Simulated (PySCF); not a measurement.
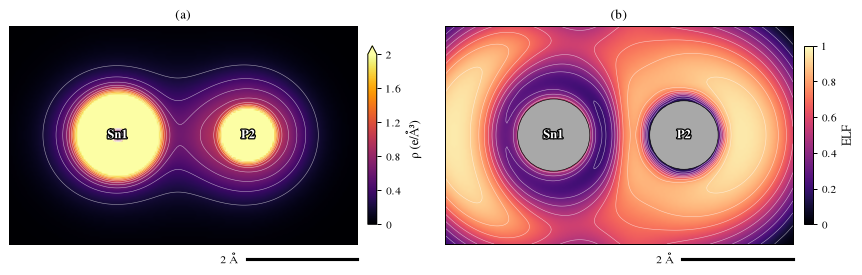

Figure. SnP (doublet). (a) electron density; (b) electron localisation function on a plane that holds the molecular axis. Grey discs cover the atomic cores in the ELF map.

Core potentials replace the inner electrons of Sn.

Level of theory: PBE0/cc-pVDZ(-PP), non-relativistic Hamiltonian with scalar-relativistic core potentials where named, at a bond length of 2.358 Å in PySCF.

What does the map show?

Answer.
- Atoms in the plane: Sn and P.
- Sn–P (2.36 Å): ρ at the midpoint is about 0.63 e/Å³; the ELF peaks at about 0.80 in the valence shell of P, 0.9 Å from its nucleus, and drops to about 0.20 between the two atoms.
- The ELF also peaks beside P2, away from the bonds: non-bonding electrons, paired or unpaired.
